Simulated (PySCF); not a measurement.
Consider C5H5F3O (SMILES C=CC(OCF)=C(F)F).

Input file:

```
{"job": {"kind": "nmr", "xc": "PBE0", "basis": "pcSseg-1"}, "charge": 0, "multiplicity": 1}
C      2.122474    -0.648648     0.943180
C      1.609489     0.179560     0.042661
C      0.175779     0.312723    -0.202087
O     -0.608895    -0.478607     0.602479
C     -1.962226    -0.585172     0.371985
F     -2.207266    -1.190959    -0.829462
C     -0.258299     1.153203    -1.147771
F      0.573876     1.886155    -1.890135
F     -1.514216     1.423889    -1.502888
H      3.184796    -0.719018     1.094334
H      1.493329    -1.276744     1.549082
H      2.238504     0.809721    -0.567755
H     -2.355024    -1.243920     1.154936
H     -2.493000     0.377342     0.359274
```

Run with:

```sh
OMP_NUM_THREADS=1 python probes_run.py task.json out
```

Geometry: GFN2-xTB.

Method: PySCF, PBE0/pcSseg-1, SCF density, gas phase, non-relativistic.

Q: What will maps of the electron density and electron localisation function show?

A: C–C (1.33 Å): ρ is about 2.3 e/Å³ halfway; the ELF peaks at about 0.90 between the atoms: a multiple bond.
C–F (1.33 Å): ρ at the midpoint is about 2.4 e/Å³; the ELF peaks at about 0.85 between the atoms; a shared but strongly polarised pair.
C–O (1.37 Å): ρ is about 2.2 e/Å³ halfway, with its minimum of 1.9 e/Å³ about 0.5 Å from C; the ELF peaks at about 0.90 between the atoms; a polar covalent bond.
C–H (1.08 Å): the density is about 2.1 e/Å³ at the midpoint; the ELF climbs to about 1 towards the hydrogen, as it does in any bond to H: an ordinary covalent bond to hydrogen.

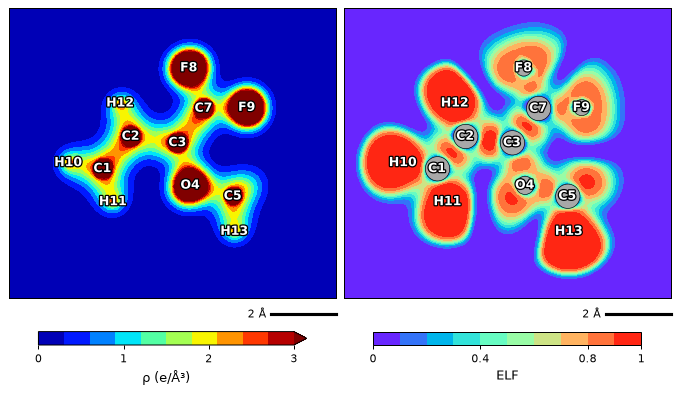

Computed electron density and electron localisation function on the plane of atoms C2, C3 and O4, in this order. Grey discs cover the atomic cores in the ELF map. 

The PBE0/pcSseg-1 NMR shielding run behind this (14 atoms in its input) took 55 s of wall time on one thread of Arm Neoverse N1, with a peak memory of 0.8 GiB. The host was shared with other jobs.
